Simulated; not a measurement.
# Hybrid functionals on random alloy of the zinc-blende GaP-InP line, x = 0.75 (64 atoms), part 4 of 4

Aim: see how levels and forces of random alloy of the zinc-blende GaP-InP line, x = 0.75 (64 atoms) change from semilocal to hybrid functionals, and at what cost.

Kohn-Sham DFT, PBE, PAW (set soft_2), plane waves.

The cell: 8 Ga, 32 P and 24 In. The host structure and its lattice constant were typed by rule, without a check against the phase diagram. The Brillouin zone is sampled at Γ only, in a cell whose shortest periodic width is 12 Å.

So far, gap on the k-mesh (eV): step 11 (the reference in detail) 0.564.

## 12. Local order

Bonds and neighbours are counted at the geometry of the runs.

Density 4.47 g/cm³, 24.99 Å³ an atom.

g(r), total and by pair (bins of 0.2 Å):

```csv
r (Å),total,P-P,P-In,P-Ga,In-In,In-Ga,Ga-Ga
2.40,0.66,0.00,1.23,1.62,0.00,0.00,0.00
2.60,5.55,0.00,11.20,10.80,0.00,0.00,0.00
2.80,0.00,0.00,0.00,0.00,0.00,0.00,0.00
3.00,0.00,0.00,0.00,0.00,0.00,0.00,0.00
3.20,0.00,0.00,0.00,0.00,0.00,0.00,0.00
3.40,0.00,0.00,0.00,0.00,0.00,0.00,0.00
3.60,0.00,0.00,0.00,0.00,0.00,0.00,0.00
3.80,0.00,0.00,0.00,0.00,0.00,0.00,0.00
4.00,0.60,1.20,0.00,0.00,1.33,1.00,1.20
4.20,6.40,12.76,0.00,0.00,12.35,13.70,10.50
4.40,0.00,0.00,0.00,0.00,0.00,0.00,0.00
4.60,0.00,0.00,0.00,0.00,0.00,0.00,0.00
4.80,4.97,0.00,9.89,10.05,0.00,0.00,0.00
5.00,0.12,0.00,0.27,0.10,0.00,0.00,0.00
5.20,0.00,0.00,0.00,0.00,0.00,0.00,0.00
5.40,0.00,0.00,0.00,0.00,0.00,0.00,0.00
5.60,0.00,0.00,0.00,0.00,0.00,0.00,0.00
5.80,1.69,3.31,0.00,0.00,3.49,3.39,3.50
6.00,0.05,0.18,0.00,0.00,0.00,0.09,0.00
6.20,0.02,0.00,0.04,0.00,0.00,0.00,0.00
6.40,2.92,0.00,5.84,5.86,0.00,0.00,0.00
6.60,0.00,0.00,0.00,0.00,0.00,0.00,0.00
6.80,0.00,0.00,0.00,0.00,0.00,0.00,0.00
7.00,0.02,0.05,0.00,0.00,0.04,0.07,0.00
7.20,4.63,9.24,0.00,0.00,9.33,8.97,10.09
7.40,0.00,0.00,0.00,0.00,0.00,0.00,0.00
7.60,2.76,0.00,5.52,5.51,0.00,0.00,0.00
7.80,0.00,0.00,0.00,0.00,0.00,0.00,0.00
```

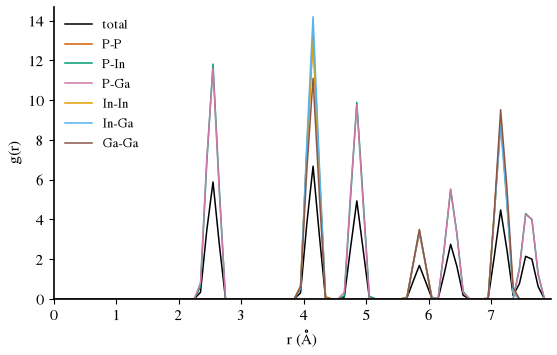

Pair distribution functions, lightly smoothed.

Bonds by pair of elements; cutoffs follow the first minimum of g(r), held within bounds set by covalent radii, and pairs that aren't listed don't count as bonded:

```csv
pair A-B,cutoff (Å),bonds,mean length (Å),spread (Å),shortest (Å),B about A,A about B
P-In,2.98,96,2.53,0.027,2.44,3,4
P-Ga,2.98,32,2.54,0.026,2.49,1,4
```

How many atoms have how many bonded neighbours:

```csv
element,mean,4
Ga,4,8
In,4,24
P,4,32
```

Rings of the network by King's shortest-path rule, up to 12 atoms, one path for each pair of neighbours; H, halogens, alkali and alkaline-earth atoms are left out, and the last column divides by all other atoms, bonded or not:

```csv
ring size (atoms),rings,per network atom
6,126,1.97
```

First main peaks of g(r), for some of the pairs, lie near 4.13 Å (P-P), 2.53 Å (P-In), 2.53 Å (P-Ga), 4.14 Å (In-In), 4.14 Å (In-Ga) and 4.12 Å (Ga-Ga). With the cutoffs above, all Ga atoms have 4, all In atoms have 4 and all P atoms have 4 bonded neighbours. All rings counted have 6 atoms.

Local excerpt of 17 atoms (numbers count through the whole input) about P28, whose charge lies farthest from its element's mean; x, y, z are measured from there.

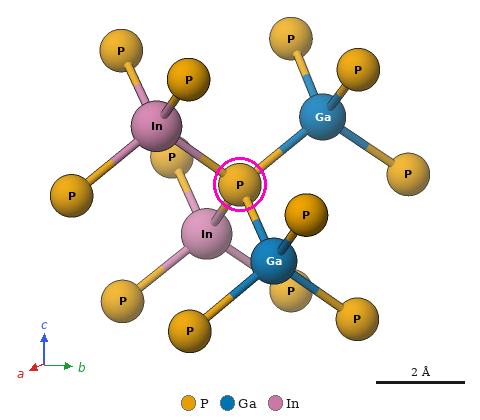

The atoms of the table, within 4.1 Å (arrows a, b, c point along x, y, z); some may hide others; the central atom is ringed.

```csv
atom,x,y,z,distance (Å),bonds,Löwdin charge (e),Fx,Fy,Fz (eV/Å)
P28,0.00,0.00,0.00,0.00,4,-0.16,0.15,1.13,0.05
Ga1,-1.43,1.45,1.44,2.49,4,0.11,-0.25,0.16,-0.06
Ga13,1.44,1.46,-1.44,2.51,4,0.11,0.04,0.04,-0.16
In27,-1.45,-1.45,-1.47,2.53,4,0.32,-0.14,0.13,0.05
In23,1.49,-1.44,1.50,2.55,4,0.32,-0.47,-0.50,-0.40
P24,2.90,-0.03,2.91,4.11,4,-0.23,1.18,-0.07,1.11
P2,-0.02,2.94,2.87,4.11,4,-0.17,0.40,-0.27,-0.97
P62,-2.89,-2.93,-0.02,4.12,4,-0.28,-0.26,0.10,0.08
P10,-0.01,2.91,-2.92,4.13,4,-0.17,0.22,-1.20,-0.19
P56,-2.92,0.02,2.92,4.13,4,-0.17,1.45,-0.17,-0.15
P32,2.91,0.00,-2.93,4.13,4,-0.23,-0.60,0.49,0.91
P64,-2.92,0.02,-2.92,4.13,4,-0.23,0.64,0.55,-0.66
P26,-0.04,-2.93,-2.92,4.14,4,-0.23,1.21,-0.43,0.40
P14,2.94,2.92,-0.03,4.14,4,-0.17,-1.30,0.16,0.01
P18,0.00,-2.95,2.91,4.14,4,-0.23,-0.54,1.05,0.69
P30,2.94,-2.93,0.01,4.14,4,-0.17,-0.14,-1.26,-0.05
P46,-2.93,2.93,-0.03,4.15,4,-0.23,0.74,-0.80,0.81
```

The column of bonds counts only the pairs P-In within 2.98 Å, P-Ga within 2.98 Å; other neighbours, such as metal atoms beside each other in a compound, aren't counted, and periodic images can show an atom twice.

## 13. Outcome

| Item | Value |
| --- | --- |
| free energy per atom | -2950.0809 eV/atom |
| density | 4.469 g/cm³ |
| pressure | 0.7926 GPa |
| r.m.s. force component | 0.4704 eV/Å |
| gap (highest filled to lowest empty level) | 0.5643 eV |
| wall time of the 8 DFT runs | 15 min |

In words: In order of size, the gap is 0.335 eV (LDA), 0.473 eV (PBEsol), 0.564 eV (PBE), 1 eV (r2SCAN), 1.40 eV (HSE06), 1.63 eV (B3LYP) and 2.07 eV (PBE0). Among the changes of functional, dispersion, potentials or spin set against this reference, functional LDA moves the forces most, by 36 meV/Å r.m.s. (7.7 %). The gap changes by +0.83 eV with HSE06.

Filled and empty levels are parted by 0.564 eV at Γ alone; the mesh holds the band edges only if they fold onto it, so the gap at this level can be narrower or closed, while semilocal functionals tend to narrow gaps against experiment. With the cutoffs above, all Ga atoms have 4, all In atoms have 4 and all P atoms have 4 bonded neighbours.

Caveats: The geometry was built by rule, was displaced at random and isn't relaxed at this level: its force components are 0.47 eV/Å r.m.s.

Measured cost of this study's runs, whether or not they are used above (SCF and DOS, In3GaP4, 64 atoms, k-mesh 1×1×1), all on 4 threads of Intel Xeon Platinum 8581C at 2.30GHz (Emerald Rapids), shared host:

| level | cutoff | wall time |
| --- | --- | --- |
| PBE | 420 eV | 11 s |
| HSE06 | 420 eV | 3.7 min |
| r2SCAN | 500 eV | 30 s |
| LDA | 420 eV | 11 s |
| PBE0 | 420 eV | 3.7 min |
| PBEsol | 420 eV | 9.6 s |
| B3LYP | 420 eV | 3 min |

[Logs are printed without paths, hosts, clocks, repeated set-up lines and the standing remarks that a program may print on its own settings, such as how far it seeks lower states.]

[Hosts, paths, dates, database ids (printed as entryN), source tags and the programs' standing remarks are cut or masked in the printed files.]
